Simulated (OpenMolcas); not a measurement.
**A workflow on NOF (nitrosyl fluoride)**

Wanted: a single-point energy (UHF/STO-3G), then the energy (CASSCF(4,4)/STO-3G), then a single-point energy (CASPT2(4,4)/STO-3G), then the energy (SC-NEVPT2(4,4)/STO-3G), then a single-point energy (MRCI(4,4)/STO-3G) of NOF (nitrosyl fluoride). 

The calculation is run with OpenMolcas 26.06.

2 further runs of the same task are left out: 2 that didn't finish.

**1. The system as given**

NOF has 3 atoms, charge 0, and is taken as a singlet. SMILES: `O=NF`. The N2–F3 distance was set to 1.865 Å, away from the relaxed value. At this shape a bond of the SMILES string is far longer than usual.

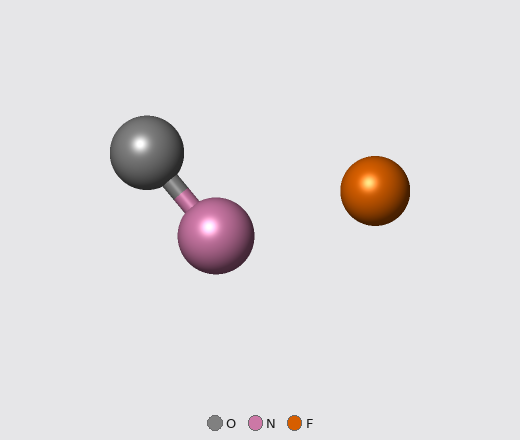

The structure, seen from a chosen angle (oxygen grey, nitrogen pink, fluorine orange).

**2. A single-point energy at UHF/STO-3G (run 1)**

Input file coord.xyz:

```xyz
3

O      1.175161     0.063031     0.654347
N      0.441191    -0.661679     0.171587
F     -1.028520     0.238580    -0.540950
```

Input file step1.input:

```
&GATEWAY
  BasLib=$CurrDir
  Coord=coord.xyz
  Basis=STO-3G
  Group=NoSym

&SEWARD

&SCF
  UHF
  Scramble=0.25
  PrOrbitals=1 1
```

The basis set STO-3G is read from a file made from the Basis Set Exchange's data (not shown).

The run is started by

```console
$ export MOLCAS_MEM=1860
$ pymolcas step1.input > step1.log
```

The program printed, cut to the lines that bear on the results:

```text
--- Start Module: gateway ---
[...]
--- Stop Module: gateway /rc=_RC_ALL_IS_WELL_ ---
--- Start Module: seward ---
[...]
      Basis functions           15
--- Stop Module: seward /rc=_RC_ALL_IS_WELL_ ---
--- Start Module: scf ---
[...]
       Convergence after  60 Iterations
[...]
::    Total SCF energy                               -225.5053318390
[...]
      Total spin, S                                     0.6299966167
[...]
      Total electronic charge=   24.000000
      Total            charge=   -0.000000
[...]
      Dipole Moment (debye):
      Origin of the operator (angstrom)=    0.1109   -0.0760    0.0529
                   X=  3.1142E-01               Y=  1.3378E-01               Z=  1.8606E-01           Total=  3.8665E-01
      Quadrupole Moment (debye*angstrom):
[...]
--- Stop Module: scf /rc=_RC_ALL_IS_WELL_ ---
[...]
```

It took 2.6 s on 1 thread of Arm Neoverse V1, shared host; peak memory 0.37 GiB.

**3. The energy at CASSCF(4,4)/STO-3G (run 2)**

coord.xyz is that of step 2.

Input file step2.input:

```
* FNO CASSCF
&GATEWAY
BASLIB = $CurrDir
COORD = coord.xyz
BASIS = STO-3G
GROUP = NoSym
&SEWARD
&RASSCF
FILEORB = $CurrDir/step1.UnaOrb
SPIN = 1
NACTEL = 4 0 0
INACTIVE = 10
RAS2 = 4
ORBLISTING = Nothing
```

The basis set STO-3G is read from a file made from the Basis Set Exchange's data (not shown).

The run is started by

```console
$ export MOLCAS_MEM=1860
$ pymolcas step2.input > step2.log
```

The program printed, cut to the lines that bear on the results:

```text
--- Start Module: gateway ---
[...]
--- Stop Module: gateway /rc=_RC_ALL_IS_WELL_ ---
--- Start Module: seward ---
[...]
      Basis functions           15
--- Stop Module: seward /rc=_RC_ALL_IS_WELL_ ---
--- Start Module: rasscf ---
[...]
      Number of active orbitals                  4
[...]
      Spin quantum number                      0.0
[...]
      Active orbitals                            4
[...]
      Number of CSFs                            20
[...]
      Number of root(s) required                 1
[...]
      Convergence after 13 iterations
[...]
      printout of CI-coefficients larger than  0.05 for root  1
      energy=    -225.580148
      conf/sym  1111     Coeff  Weight
             1  2200  -0.87609 0.76753
             6  2020   0.41953 0.17601
            14  0202   0.21160 0.04477
            20  0022  -0.10029 0.01006
      Natural orbitals and occupation numbers for root  1
      sym 1:   1.888715   1.626197   0.373789   0.111299
      ************************************************************************************************************************
      *                                                    Final results                                                     *
[...]
::    RASSCF root number  1 Total energy:   -225.58014770
[...]
      Total electronic charge=   24.000000
      Total            charge=   -0.000000
[...]
      Dipole Moment (debye):
      Origin of the operator (angstrom)=    0.1109   -0.0760    0.0529
                   X=  4.3537E-01               Y=  2.1739E-01               Z=  2.6343E-01           Total=  5.5336E-01
      Quadrupole Moment (debye*angstrom):
[...]
--- Stop Module: rasscf /rc=_RC_ALL_IS_WELL_ ---
[...]
```

It took 1.7 s on 1 thread of Arm Neoverse V1, shared host; peak memory 0.37 GiB.

**4. The energy at CASPT2(4,4)/STO-3G (run 3)**

coord.xyz is that of step 3.

Input file step3.input:

```
>>> EXPORT MOLCAS_PRINT=2
&GATEWAY
BasLib=$CurrDir
Coord=coord.xyz
Basis=STO-3G
Group=NoSym
&SEWARD
&RASSCF
FileOrb=$CurrDir/step2.RasOrb
Spin=1
Nactel=4 0 0
Inactive=10
Ras2=4
OrbListing=Nothing
&CASPT2
Imaginary=0.1
Frozen=3
```

The basis set STO-3G is read from a file made from the Basis Set Exchange's data (not shown).

The run is started by

```console
$ export MOLCAS_MEM=1860
$ pymolcas step3.input > step3.log
```

The program printed:

```text
--- Start Module: gateway ---

                                              &GATEWAY

                       available to each process: 1.9 GB of memory, 1 thread

 Basis Set     1 Label: O.STO-3G
 Basis set is read from library:.
 basistype.tbl is not found

 Basis Set     2 Label: N.STO-3G
 Basis set is read from library:.
 basistype.tbl is not found

 Basis Set     3 Label: F.STO-3G
 Basis set is read from library:.
 basistype.tbl is not found

++    Symmetry information:
      ---------------------

                    Character Table for C1

                             E
                    a        1  x, y, xy, Rz, z, xz, Ry, yz, Rx, I
--

++    Basis set information:
      ----------------------

      Basis set label: O.STO-3G.........

      Electronic valence basis set:
      ------------------
      Associated Effective Charge   8.000000 au
      Associated Actual Charge      8.000000 au
      Nuclear Model: Point charge

      Shell  nPrim  nBasis  Cartesian Spherical Contaminant
         s       6       2        X
         p       3       1        X

      Basis set label: N.STO-3G.........

      Electronic valence basis set:
      ------------------
      Associated Effective Charge   7.000000 au
      Associated Actual Charge      7.000000 au
      Nuclear Model: Point charge

      Shell  nPrim  nBasis  Cartesian Spherical Contaminant
         s       6       2        X
         p       3       1        X

      Basis set label: F.STO-3G.........

      Electronic valence basis set:
      ------------------
      Associated Effective Charge   9.000000 au
      Associated Actual Charge      9.000000 au
      Nuclear Model: Point charge

      Shell  nPrim  nBasis  Cartesian Spherical Contaminant
         s       6       2        X
         p       3       1        X
--

++    Molecular structure info:
      -------------------------

                    ************************************************
                    **** Cartesian Coordinates / bohr, angstrom ****
                    ************************************************

     Center  Label                x              y              z                     x              y              z
        1      O1               2.220732       0.119111       1.236537              1.175161       0.063031       0.654347
        2      N2               0.833730      -1.250392       0.324252              0.441191      -0.661679       0.171587
        3      F3              -1.943621       0.450851      -1.022247             -1.028520       0.238580      -0.540950

                    ***************************************
                    *    InterNuclear Distances / bohr    *
                    ***************************************

               1 O1            2 N2            3 F3
    1 O1       0.000000
    2 N2       2.152110        0.000000
    3 F3       4.749105        3.524340        0.000000

                    *******************************************
                    *    InterNuclear Distances / angstrom    *
                    *******************************************

               1 O1            2 N2            3 F3
    1 O1       0.000000
    2 N2       1.138848        0.000000
    3 F3       2.513118        1.865000        0.000000
--

            Nuclear Potential Energy             59.05741640 au

--- Stop Module: gateway /rc=_RC_ALL_IS_WELL_ ---

--- Start Module: seward ---

                                              &SEWARD

                       available to each process: 1.9 GB of memory, 1 thread

               SEWARD will generate:
                  Multipole Moment integrals up to order  2
                  Kinetic Energy integrals
                  Nuclear Attraction integrals (point charge)
                  One-Electron Hamiltonian integrals
                  Velocity integrals
                  Orbital angular momentum around (  0.2096  -0.1437   0.1000 )
                  Velocity quadrupole around (  0.2096  -0.1437   0.1000 )
                  Two-Electron Repulsion integrals

                   Integrals are discarded if absolute value <: 1.00E-14
                   Integral cutoff threshold is set to       <: 1.00E-16

            Nuclear Potential Energy             59.05741640 au

      Basis set specifications :
      Symmetry species         a
      Basis functions           15

--- Stop Module: seward /rc=_RC_ALL_IS_WELL_ ---

--- Start Module: rasscf ---

                                              &RASSCF

                       available to each process: 1.9 GB of memory, 1 thread

      Header of the ONEINT file:
      --------------------------

      OrdInt status: non-squared

      Cartesian coordinates in angstrom:
      -----------------------------------------------------
      No.  Label        X            Y            Z
      -----------------------------------------------------
       1   O1         1.17516100   0.06303100   0.65434700
       2   N2         0.44119100  -0.66167900   0.17158700
       3   F3        -1.02852000   0.23858000  -0.54095000
      -----------------------------------------------------
      Nuclear repulsion energy =   59.05741640

++    Wave function specifications:
      -----------------------------

      Number of closed shell electrons          20
      Number of electrons in active shells       4
      Max number of holes in RAS1 space          0
      Max nr of electrons in RAS3 space          0
      Number of inactive orbitals               10
      Number of active orbitals                  4
      Number of secondary orbitals               1
      Spin quantum number                      0.0
      State symmetry                             1
--

++    Orbital specifications:
      -----------------------

      Symmetry species                           1
                                                 a
      Frozen orbitals                            0
      Inactive orbitals                         10
      Active orbitals                            4
      RAS1 orbitals                              0
      RAS2 orbitals                              4
      RAS3 orbitals                              0
      Secondary orbitals                         1
      Deleted orbitals                           0
      Number of basis functions                 15
--

++    CI expansion specifications:
      ----------------------------

      Number of CSFs                            20
      Number of spin combinations               21
      Number of determinants                    36
      Number of root(s) required                 1
      Root chosen for geometry opt.              1
      CI root used                               1

      highest root included in the CI            1
      max. size of the explicit Hamiltonian     20
--

++    Optimization specifications:
      ----------------------------

      RASSCF algorithm: Conventional
      Maximum number of macro iterations       200
      Maximum number of SX iterations          100
      Threshold for RASSCF energy            1.000E-08
      Threshold for max MO rotation          1.000E-01
      Threshold for max BLB element          1.000E-04
      Level shift parameter                  5.000E-01
      Make Quasi-Newton update
--

      The MO-coefficients are taken from the file:
      step2.RasOrb
      Title: RASSCF average (pseudo-natural) orbitals

      Total molecular charge    0.00

      ************************************************************************************************************************
      *                                            Wave function control section                                             *
      ************************************************************************************************************************

                                         RASSCF iterations: Energy and convergence statistics
                                         ----------------------------------------------------

          iter iter root      energy       change     param      element    value   shift minimum  type update hh:mm:ss
 Nr of preliminary CI iterations:   1
        1   1    3    1  -225.58014770    0.00E+00   3.18E-05    8  15 1  3.71E-05   0.03   0.00    SX    NO    0:00:00
        2   1    3    1  -225.58014770   -1.55E-09  -1.04E-05    7  13 1 -1.13E-05   0.03   0.00    SX    NO    0:00:00
        3   1    3    1  -225.58014770   -2.57E-10   7.73E-06    8  15 1  1.27E-05   0.03   0.00    SX    NO    0:00:00
        4   1    3    1  -225.58014770   -1.71E-10  -5.78E-06    7  13 1 -3.17E-06   0.03   0.00    SX    NO    0:00:00
      Convergence after  4 iterations
        5   1    3    1  -225.58014770   -6.61E-11  -5.78E-06    8  15 1  3.06E-06   0.03   0.00    SX    NO    0:00:00

      ************************************************************************************************************************
                                                      Wave function printout:
                       occupation of active orbitals, and spin coupling of open shells (u,d: Spin up or down)
      ************************************************************************************************************************

      Note: transformation to natural orbitals
      has been made, which may change the order of the CSFs.

      printout of CI-coefficients larger than  0.05 for root  1
      energy=    -225.580148
      conf/sym  1111     Coeff  Weight
             1  2200  -0.87609 0.76753
             6  2020   0.41954 0.17601
            14  0202   0.21160 0.04477
            20  0022  -0.10029 0.01006

      Natural orbitals and occupation numbers for root  1
      sym 1:   1.888714   1.626190   0.373796   0.111300

      ************************************************************************************************************************
      *                                                    Final results                                                     *
      ************************************************************************************************************************

++    Final optimization conditions:
      ------------------------------

      Average CI energy                            -225.58014770
      RASSCF energy for state  1                   -225.58014770
      Super-CI energy                                -0.00000000
      RASSCF energy change                           -0.00000000
      Max change in MO coefficients              -4.307E-06
      Max non-diagonal density matrix element    -5.784E-06
      Maximum BLB matrix element                  3.055E-06
      (orbital pair   8,  15 in symmetry   1)
      Norm of electronic gradient            4.478E-06
--

      Final state energy(ies):
      ------------------------

::    RASSCF root number  1 Total energy:   -225.58014770
      Von Neumann Entropy (Root   1) =  1.00486

      Mulliken population analysis for root number:  1
      -----------------------------------------------

++    Molecular charges:
      ------------------

      Mulliken charges per centre
      ---------------------------

                O1      N2      F3
      Total    8.0336  6.9302  9.0362

      N-E     -0.0336  0.0698 -0.0362

      Total electronic charge=   24.000000

      Total            charge=   -0.000000
--

      Expectation values of various properties for root number:  1
      -----------------------------------------------------------

++    Molecular properties:
      ---------------------

      Charge (e):
                      =   -0.0000
      Dipole Moment (debye):
      Origin of the operator (angstrom)=    0.1109   -0.0760    0.0529
                   X=  4.3534E-01               Y=  2.1737E-01               Z=  2.6339E-01           Total=  5.5330E-01
      Quadrupole Moment (debye*angstrom):
      Origin of the operator (angstrom)=    0.1109   -0.0760    0.0529
                  XX= -1.3346E+01              XY= -5.3935E-01              XZ= -6.2918E-01              YY= -1.4048E+01
                  YZ= -4.8505E-01              ZZ= -1.2709E+01
      In traceless form (debye*angstrom)
                  XX=  3.2256E-02              XY= -8.0902E-01              XZ= -9.4377E-01              YY= -1.0201E+00
                  YZ= -7.2758E-01              ZZ=  9.8781E-01
--

      Average orbitals are written to the RASORB file
      Natural orbitals for root   1 are written to the RASORB.1 file
      Spin density orbitals for root   1 are written to the SPDORB.1 file

--- Stop Module: rasscf /rc=_RC_ALL_IS_WELL_ ---

--- Start Module: caspt2 ---

                                              &CASPT2

                       available to each process: 1.9 GB of memory, 1 thread

 ###############################################################################
 ###    WARNING: User changed nr of frozen orbitals.                         ###
 ###############################################################################

++    Wave function specifications:
      -----------------------------

      Number of closed shell electrons          14
      Number of electrons in active shells       4
      Max number of holes in RAS1 space          0
      Max number of electrons in RAS3 space      0
      Number of inactive orbitals                7
      Number of active orbitals                  4
      Number of secondary orbitals               1
      Spin quantum number                      0.0
      State symmetry                             1
      Number of CSFs                            20
      Number of CASSCF root(s) available         1
      CASPT2 state passed to geometry opt.       1
      A file JOBMIX will be created
      This is a CASSCF or RASSCF reference function
--

++    Orbital specifications:
      -----------------------

      Symmetry species                           1
                                                 a
      Frozen orbitals                            3
      Inactive orbitals                          7
      Active orbitals                            4
      Secondary orbitals                         1
      Deleted orbitals                           0
      Number of basis functions                 15
--

++    CASPT2 specifications:
      ----------------------

      Type of calculation                        SS-CASPT2
      Fock operator                              state-specific
      IPEA shift                                 0.25
      Real shift                                 0.00
      Imaginary shift                            0.10
      The input orbitals will be transformed to quasi-canonical
--

--------------------------------------------------------------------------------
 Estimated memory requirements:
  POLY3 :                   250840
  RHS:                      253264
  SIGMA :                   251792
  PRPCTL:                        0
 Available workspace:    232490254

++ CASPT2 computation for group   1

********************************************************************************
 Multi-State initialization phase begins for group   1
--------------------------------------------------------------------------------
********************************************************************************
 Compute H0 matrices for state    1
--------------------------------------------------------------------------------
--------------------------------------------------------------------------------
 H0 matrices have been computed.

********************************************************************************
  CASPT2 EQUATION SOLUTION
--------------------------------------------------------------------------------
 Invalid disk address                    -8
 I/O error in DaFile_checkarg
 Unit =                    45

--- Stop Module: caspt2 /rc=-6 ---

.########################.
.# Non-zero return code #.
.########################.

    Timing: Wall=1.41 User=1.11 System=0.29
```

Wall time 1.6 s (1 thread of Arm Neoverse V1, shared host); peak memory 0.37 GiB.

The run ended with an error.

[end of part 1 of 2]
